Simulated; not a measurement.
# One Co layer on Mo(001): magnetic order against temperature

One layer of Co on Mo(001), with two substrate layers in the cell. Classical Heisenberg spins (768 of them), simulated by Monte Carlo with exchange couplings computed with PBE.

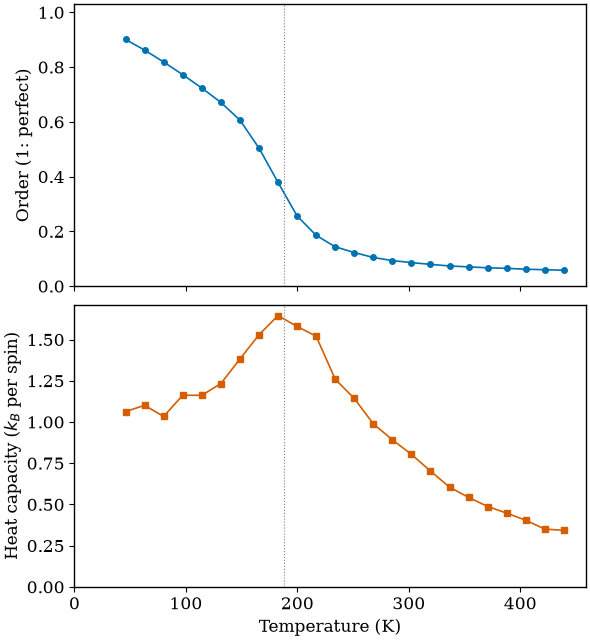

The heat capacity peaks near 188 K, where the antiferromagnetic order breaks down; the grid of temperatures makes this uncertain by some 17 K. Mean-field theory with the same couplings puts the transition at 377 K, about 100 % higher, because it leaves out the fluctuations of neighbouring spins. Couplings and temperature belong to the order that was computed; the real material may order differently. Above the peak a little order remains because the simulated piece of crystal is finite, and the scatter of the points is statistical. Towards low temperature the heat capacity tends to one k_B per spin, not to zero: the spins are classical vectors. An easy axis is included, which keeps the order of thin layers alive above zero temperature.

This is a model film: the layers stand at the distances of touching spheres on the lattice of the substrate and weren't relaxed.

The run (SCF, exchange couplings and bands, from a saved state, PBE, spin-polarised, CoMo2, 6 atoms, k-mesh 5×10×1, cutoff 420 eV) took 11 min on 4 threads of Arm Neoverse N1, shared host. The earlier runs whose files it reads are not counted.
